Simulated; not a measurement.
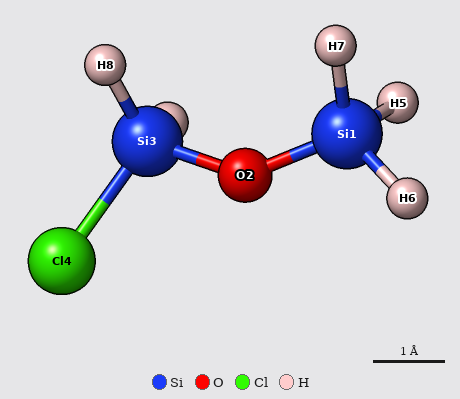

Si$_{2}$H$_{5}$OCl (coarse preliminary run), before the relaxation. Style: ball-and-stick. Shown at a tilt.

Computed with RKS PBE-D4/def2-SVP.

Input file:
```yaml
crystal:
  periodic: [false, false, false]
  atoms:
    - {symbol: Si, position_ang: [0.478000, 1.441200, 0.302000]}
    - {symbol: O, position_ang: [0.491100, -0.165000, 0.246700]}
    - {symbol: Si, position_ang: [-0.469400, -1.410700, -0.302900]}
    - {symbol: Cl, position_ang: [0.658900, -3.114000, 0.154300]}
    - {symbol: H, position_ang: [0.335000, 2.002800, -1.110900]}
    - {symbol: H, position_ang: [1.649200, 2.035000, 0.940100]}
    - {symbol: H, position_ang: [-0.742300, 1.913000, 1.056300]}
    - {symbol: H, position_ang: [-1.699600, -1.424300, 0.414600]}
    - {symbol: H, position_ang: [-0.612400, -1.324300, -1.717200]}
basis:
  gaussian: {orbitals: def2-SVP}
hamiltonian: {xc: pbe, dispersion: d4}
relax: {f_tol: 0.03, max_steps: 250}
```

**What does the optimiser find from here?**

The optimiser took 5 steps. The largest moves after the best rigid fit, 0.21 Å, are those of H5, H7 and H8. Largest moves by element: H 0.21 Å, O 0.20 Å, Si 0.13 Å, Cl 0.09 Å. Near-neighbour distances that change, for instance: Si3–H8 1.424 → 1.500 Å, Si1–O2 1.607 → 1.672 Å, Si1–H6 1.460 → 1.500 Å, Si1–H5 1.527 → 1.505 Å. Bond angles that change, for instance: Si1–O2–Si3 138.9° → 152.8°, O2–Si1–H6 114.5° → 108.3°, O2–Si3–Cl4 103.0° → 108.4°.

The structure at the end:

```xyz
9

Si    0.4422    1.5661    0.2924
O     0.3180   -0.0967    0.1632
Si   -0.4546   -1.4833   -0.3054
Cl    0.7341   -3.1015    0.2100
H     0.4014    2.1946   -1.0745
H     1.7456    1.8904    0.9601
H    -0.6974    2.1054    1.1141
H    -1.7617   -1.6212    0.4166
H    -0.6391   -1.5000   -1.7936
```

The end point in the same view:

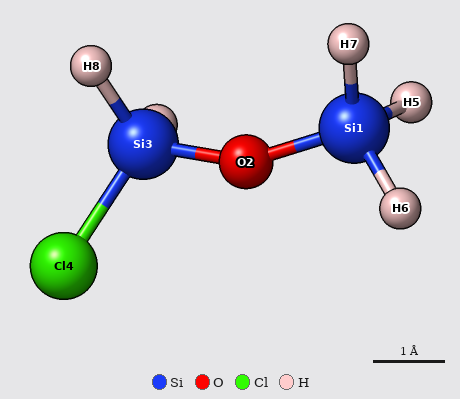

Run time: the run behind this (9 atoms in its input) needed 2.9 s (wall time) on 4 threads (processor not recorded). The program was a development build.
